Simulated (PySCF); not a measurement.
## Electronic structure of C3H9BS2Si (SMILES BCS[SiH2]SC=C) in real space

The calculation's input:

```
{"job": {"kind": "nmr", "xc": "PBE0", "basis": "pcSseg-1"}, "charge": 0, "multiplicity": 1}
B     -2.495763     0.578429     0.691826
C     -2.431777    -0.645071    -0.280754
S     -0.730895    -1.170007    -0.757604
Si     0.091088     0.662527    -1.505574
S      1.436546     1.597426    -0.113173
C      2.251937     0.189555     0.580360
C      3.407629     0.279065     1.210980
H     -3.393435     1.322040     0.613448
H     -1.667350     0.724765     1.500999
H     -2.829242    -1.524357     0.234239
H     -2.992917    -0.540508    -1.209263
H      0.815130     0.289748    -2.709920
H     -0.976660     1.623894    -1.694156
H      1.714329    -0.740038     0.467007
H      3.922262     1.218061     1.314230
H      3.871517    -0.589101     1.645945
```

Command:

```sh
OMP_NUM_THREADS=1 python probes_run.py task.json out
```

Geometry: GFN2-xTB.

Theory: PBE0/pcSseg-1, SCF density, gas phase, non-relativistic (PySCF).

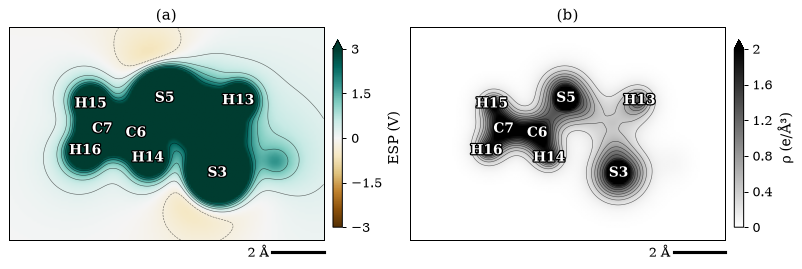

Figure 1. (a) electrostatic potential; (b) total electron density on the plane of atoms S5, C6 and C7.

What does the map show?

The plane passes through S, C and H nuclei. C–C (1.32 Å): ρ at the midpoint is about 2.3 e/Å³. C–S (1.77 Å): ρ is about 1.3 e/Å³ halfway. C–H (1.08 Å): ρ at the midpoint is about 2 e/Å³. In this plane, outside the dense part of the molecule, the potential is most negative (−0.6 V) near S5.

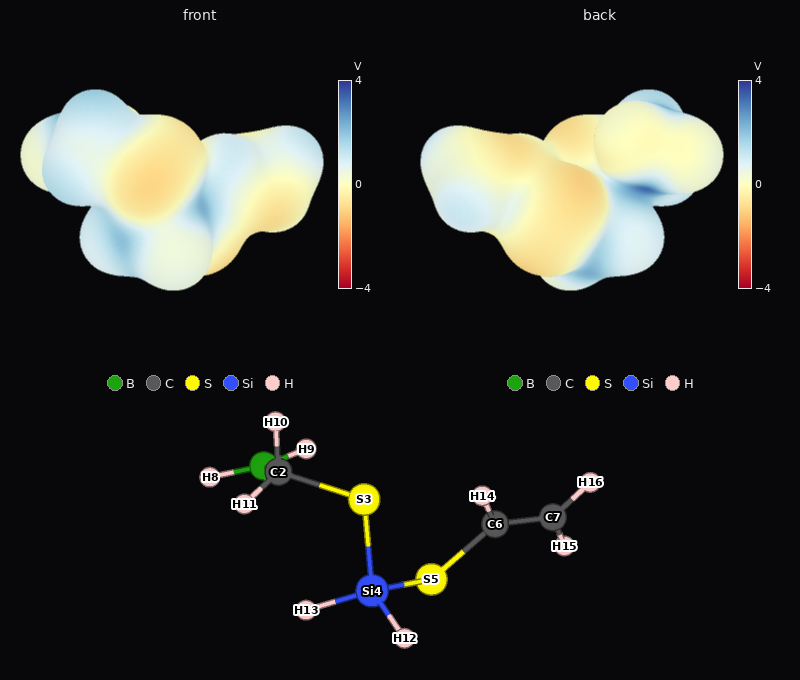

Figure 2. The electrostatic potential painted on the density surface at 0.004 e/bohr³, seen from the front and from behind; red is negative and blue positive. The bare structure is drawn below in the same view.

Which sites attract a positive test charge, and which a negative one?

A positive charge is drawn to the negative regions and a negative charge to the positive ones. The most negative region (about −0.9 V, or −21 kcal/mol for a unit charge) lies over S3 and S5, the most positive (about +2.9 V, or +67 kcal/mol for a unit charge) over B1.

What dipole moment does the calculation give?

Its dipole moment is 1.62 D.

The PBE0/pcSseg-1 NMR shielding run behind this (16 atoms in its input) took 46 s (wall time) on one thread of Arm Neoverse V1, with a peak memory of 0.83 GiB. The host was shared with other jobs.
